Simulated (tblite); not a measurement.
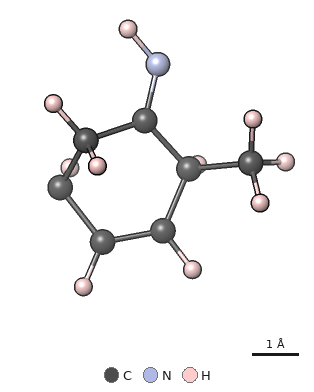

Starting structure of C₇H₁₀N (multiplicity 2). The picture is a ball-and-stick view, seen face on.

All numbers below come from GFN2-xTB geometry optimisation, gas phase in tblite.

```xyz
18

C     2.0076   -0.5903   -0.4148
C     0.7884   -0.0644    0.3457
C     0.5202    1.3532    0.0283
C    -0.7121    1.8880    0.0277
C    -1.8615    0.9732    0.4112
C    -1.6302   -0.2772   -0.4557
C    -0.4184   -0.9114    0.1643
N    -0.3916   -2.1364    0.5404
H     1.7968   -1.5946   -0.8047
H     2.8176   -0.6853    0.3477
H     2.3459    0.1284   -1.1718
H     1.0535   -0.0550    1.4531
H     1.3244    2.0126   -0.2293
H    -0.9148    2.9158   -0.2064
H    -1.6595    0.6363    1.4611
H    -2.5121   -0.9109   -0.4568
H    -1.3460    0.0885   -1.4753
H    -1.2169   -2.7642    0.4236
```

Q: What does the optimiser find from here?

A: The largest move after the best rigid fit is that of H15, 2.32 Å. Largest moves by element: H 2.32 Å, C 0.73 Å, N 0.56 Å. Some distances before and after: C4–C5 1.518 → 1.375 Å, C5–C6 1.539 → 1.489 Å, C2–H12 1.139 → 1.095 Å, C5–H15 1.121 → 1.078 Å. Among the angles between lasting bonds that change: C4–C5–C6 103.5° → 120.9°, C4–C5–H15 106.3° → 121.1°, C6–C5–H15 104.9° → 118.0°. Among other motions, torsion angles change about C1–C2 by about 50°. Over 128 geometry steps the energy falls by 171.2 kJ/mol.

Final geometry:

```xyz
18

C     1.7850   -0.4361   -0.7463
C     0.9352   -0.2092    0.5211
C     0.6417    1.2434    0.6974
C    -0.5558    1.7924    0.3057
C    -1.5663    1.0441   -0.2509
C    -1.3988   -0.4177   -0.4822
C    -0.3433   -0.9984    0.4262
N    -0.4394   -2.0563    1.0955
H     1.9596   -1.4996   -0.8919
H     2.7432    0.0665   -0.6404
H     1.2803   -0.0323   -1.6209
H     1.5025   -0.5909    1.3764
H     1.4134    1.8575    1.1325
H    -0.7159    2.8519    0.4520
H    -2.5083    1.4940   -0.5209
H    -2.3505   -0.9444   -0.3538
H    -1.0726   -0.5963   -1.5164
H    -1.3188   -2.5623    1.0053
```

After the run, drawn alike:

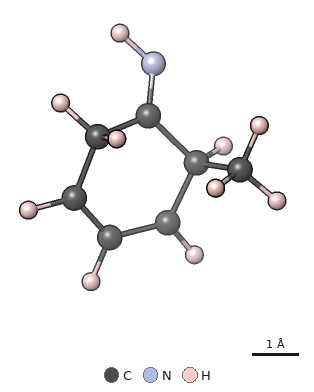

Run time: the GFN2-xTB geometry optimisation behind this (18 atoms in its input) took 0.89 s of wall time on one thread of Arm Neoverse V1, with a peak memory of 0.17 GiB. The host was shared with other jobs, which can slow a run.
